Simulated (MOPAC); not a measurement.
# GaNH3 (SMILES [NH2][GaH]) at PM3

Aim: the vertical ionisation energy of GaNH3 at PM3, from 2 runs. 

Program for the calculation: MOPAC 23.2.5.

11 further runs of the same task are left out: 11 set aside as unsound or not needed.

### 1 Starting point

GaNH3 has 5 atoms, charge 0, and is taken as a doublet. As SMILES, `[NH2][GaH]`. Geometry: optimised at PM3. This is one conformer, not always the lowest.

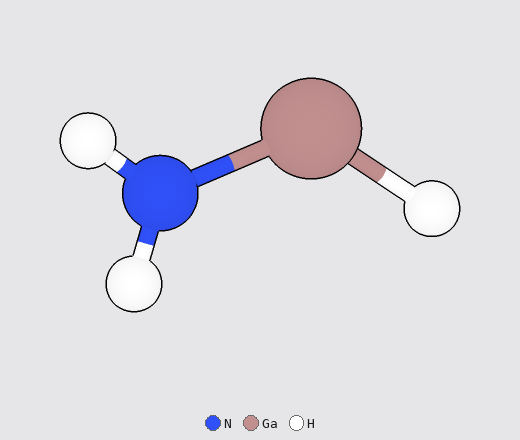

Viewed from a chosen angle; nitrogen blue, gallium pink, hydrogen white.

### 2 Vibrational wavenumbers at PM3

File input.mop:

```
PM3 UHF FORCE THERMO(298,398,100) AUX(PRECISION=6) THREADS=1
PM3 frequencies
[NH2][GaH]
N     -0.198790 +1    -0.679739 +1     0.063727 +1
Ga     0.785825 +1     0.769167 +1     0.401172 +1
H     -0.929296 +1    -0.770237 +1    -0.605768 +1
H     -0.084114 +1    -1.543036 +1     0.541998 +1
H      0.647415 +1     2.195891 +1    -0.341806 +1
```

On the command line:

```bash
$ mopac input.mop
```

input.out:

```text
MOPAC v23.2.5
PM3 CALCULATION RESULTS
[...]
           Empirical Formula: H3 N Ga  =     5 atoms
      MOLECULAR POINT GROUP   :   Cs
[...]
 DIPOLE           X         Y         Z       TOTAL
 POINT-CHG.     0.784    -0.284     0.000     0.834
 HYBRID        -1.815     0.470    -0.000     1.875
 SUM           -1.031     0.186    -0.000     1.048
          GRADIENT NORM =   0.08179
[...]
          ZERO POINT ENERGY      19.237 KCAL/MOL
[...]
 FREQUENCY           334.02         N 1 -- H 4         +38.9% (125.8%)      0.0%
[...]
 FREQUENCY           386.15         N 1 -- H 3         +71.7% ( 82.4%)      0.0%
[...]
 FREQUENCY          1666.69         N 1 -- H 4         +43.4% ( 59.3%)      4.8%
[...]
 FREQUENCY          2026.60         Ga2 -- H 5         +98.4% ( 98.1%)     99.9%
[...]
 FREQUENCY          3445.62         N 1 -- H 3         +57.3% ( 77.9%)     97.8%
[...]
 FREQUENCY          3561.66         N 1 -- H 4         +58.3% ( 74.5%)     99.0%
[...]
   TEMP. (K)   PARTITION FUNCTION   H.O.F.    ENTHALPY  HEAT CAPACITY ENTROPY
                                   KCAL/MOL   CAL/MOLE    CAL/K/MOL  CAL/K/MOL
 298.00  VIB.     0.1696D+01                   690.7944     5.8291     3.3677
         ROT.     0.6404D+04                   888.2803     2.9808    20.3981
         INT.     0.1086D+05                  1579.0747     8.8099    23.7658
         TRA.     0.7813D+27                  1480.4672     4.9680    39.2926
         TOT.                       53.469    3059.5419    13.7779    63.0584
 298.00  VIB.     0.1696D+01                   690.7944     5.8291     3.3677
         ROT.     0.6404D+04                   888.2803     2.9808    20.3981
[...]
           FORCE CONSTANT IN CARTESIAN COORDINATES (Millidynes/A)
    ATOM   CHEMICAL       X               Y               Z
   NUMBER   SYMBOL  FORCE CONSTANT  FORCE CONSTANT  FORCE CONSTANT
      1       N       11.149679        8.555614        0.505240
      2      Ga        6.836737        1.785599        0.102626
      3       H        2.830432        4.800078        0.076318
      4       H        2.490170        5.232067        0.148920
      5       H        0.916270        1.555284        0.049938
[...]
 * JOB ENDED NORMALLY *
[...]
```

It took 0.22 s on 1 thread of Arm Neoverse N1, shared host.

### 3 The singlet cation: a single-point energy at PM3

File mol.mop:

```
1SCF CHARGE=1 DISP PM3 AUX(PRECISION=9) THREADS=1
GaH3N energy

N -0.198790 1 -0.679739 1 0.063727 1
Ga 0.785825 1 0.769167 1 0.401172 1
H -0.929296 1 -0.770237 1 -0.605768 1
H -0.084114 1 -1.543036 1 0.541998 1
H 0.647415 1 2.195891 1 -0.341806 1
```

On the command line:

```bash
$ mopac mol.mop
```

mol.out:

```text
MOPAC v23.2.5
PM3 CALCULATION RESULTS
[...]
           Empirical Formula: H3 N Ga  =     5 atoms
      MOLECULAR POINT GROUP   :   Cs
[...]
     SCF FIELD WAS ACHIEVED
[...]
                              SUM =        264.17720 KCAL/MOL = FINAL HEAT OF FORMATION
          TOTAL ENERGY            =       -257.22018 EV
          ELECTRONIC ENERGY       =       -549.29641 EV
          CORE-CORE REPULSION     =        292.07623 EV
          COSMO AREA              =         79.99 SQUARE ANGSTROMS
          COSMO VOLUME            =         62.00 CUBIC ANGSTROMS
          IONIZATION POTENTIAL    =         15.688609 EV
          HOMO LUMO ENERGIES (EV) =        -15.689 -8.762
          NO. OF FILLED LEVELS    =          5
          MOLECULAR WEIGHT        =         86.7654         POINT GROUP:  Cs
[...]
                             CARTESIAN COORDINATES
   1    N       -0.198790000    -0.679739000     0.063727000
   2   Ga        0.785825000     0.769167000     0.401172000
   3    H       -0.929296000    -0.770237000    -0.605768000
   4    H       -0.084114000    -1.543036000     0.541998000
   5    H        0.647415000     2.195891000    -0.341806000
           Empirical Formula: H3 N Ga  =     5 atoms
      MOLECULAR POINT GROUP   :   Cs
[...]
              NET ATOMIC CHARGES AND DIPOLE CONTRIBUTIONS
  ATOM NO.   TYPE          CHARGE      No. of ELECS.   s-Pop       p-Pop
    1          N          -0.174074        5.1741     1.39016     3.78391
    2         Ga           0.854203        2.1458     1.31613     0.82967
    3          H           0.125222        0.8748     0.87478
    4          H           0.072111        0.9279     0.92789
    5          H           0.122537        0.8775     0.87746
 DIPOLE           X         Y         Z       TOTAL
 POINT-CHG.     0.324     1.583    -0.361     1.656
 HYBRID        -0.241    -1.398     0.362     1.464
 SUM            0.084     0.185     0.002     0.203
[...]
 * JOB ENDED NORMALLY *
[...]
```

It took 0.04 s on 1 thread of Arm Neoverse N1, shared host.

### 4 Results

Level: PM3.

| quantity | value |
| --- | --- |
| run 2, PM3: heat of formation | 53.5 kcal/mol |
| run 2, PM3: lowest harmonic wavenumber | 334 cm⁻¹ |
| run 2, PM3: highest harmonic wavenumber | 3562 cm⁻¹ |
| run 2, PM3: zero-point energy | 80.5 kJ/mol |
| singlet cation: total energy | -9.45267 Eh |
| singlet cation: HOMO energy | -15.69 eV |
| singlet cation: LUMO energy | -8.76 eV |
| singlet cation: HOMO–LUMO gap | 6.93 eV |
| singlet cation: heat of formation | 264.2 kcal/mol |
| vertical ionisation energy (to the singlet cation) | 9.137 eV |

**Reading.** The vertical ionisation energy comes to 9.14 eV (211 kcal/mol). Only the singlet of the ionised species was computed; a triplet could lie lower. All 9 modes (run 2, PM3) are real, so the shape is a minimum at this level.
